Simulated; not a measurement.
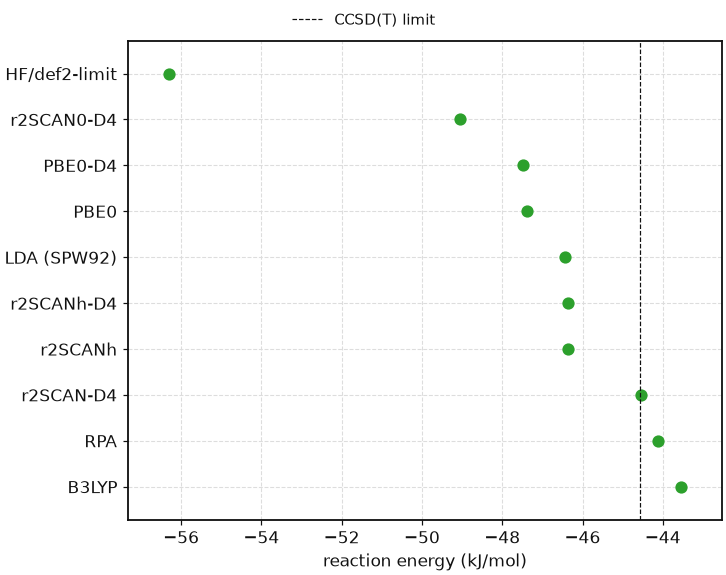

Electronic reaction energy of ZrHSCl₃ ([SH][Zr]([Cl])([Cl])[Cl]) + C₃H₇I (CC(C)I) → ZrICl₃ ([Cl][Zr]([Cl])([Cl])[I]) + C₃H₈S (CC(C)S) (SMILES in brackets) at several levels (functionals in def2-TZVPP unless a basis is named), isolated molecules at PBE0-D4 triple-zeta geometries, minima by their frequencies, no zero-point or thermal terms. The line is frozen-core CCSD(T) at the basis limit (MP2 extrapolated from triple and quadruple zeta, plus CCSD(T) less MP2 in a smaller set). RPA holds a correlation term that converges slowly with the basis, so part of the distance to the limit is basis error. No dispersion term is added to PBE0, r2SCANh and B3LYP. Core potentials past Kr.

What do zero-point energy and temperature add?

Zero-point change 3.9 kJ/mol; at 298.15 K and 1 bar the CCSD(T) limit plus thermal terms gives an enthalpy of reaction of −41.6 and a free energy of −35.9 kJ/mol (harmonic PBE0-D4 modes, ideal gas).

Which level comes closest to the line (CCSD(T) limit), and which misses most?

Closest r2SCAN-D4 (−44.6 kJ/mol), against −44.6 kJ/mol; farthest HF/def2-limit (−56.3 kJ/mol).

Known limits of this run: outer-core shells are correlated without core-valence functions, which makes the correlated values less sure; spin-orbit coupling is left out, and with I it can shift these values.
